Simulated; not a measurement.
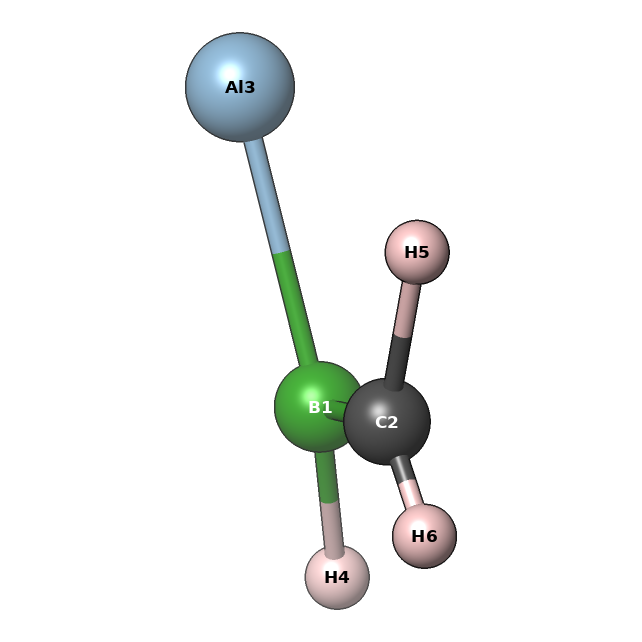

Simulated data, not a measurement (program: the program).

B1 lies behind C2. The molecule seen a little off the C2–B1 bond, C2 in front. Atoms fade into the background with distance from the viewer. The species is neutral and a spin doublet. Geometry: atoms displaced at random (about 0.13 Å) from a stationary point of GFN2-xTB.

Question: What is the torsion angle H5–C2–B1–Al3? The sign is positive where the front bond must turn clockwise to cover the back bond.

Answer: −14°, synperiplanar (eclipsed).

Timing: the CCSD(T)/def2-TZVPP run behind this (6 atoms in its input) took 71 s of wall time on 4 threads (processor not recorded). The program was a development build.
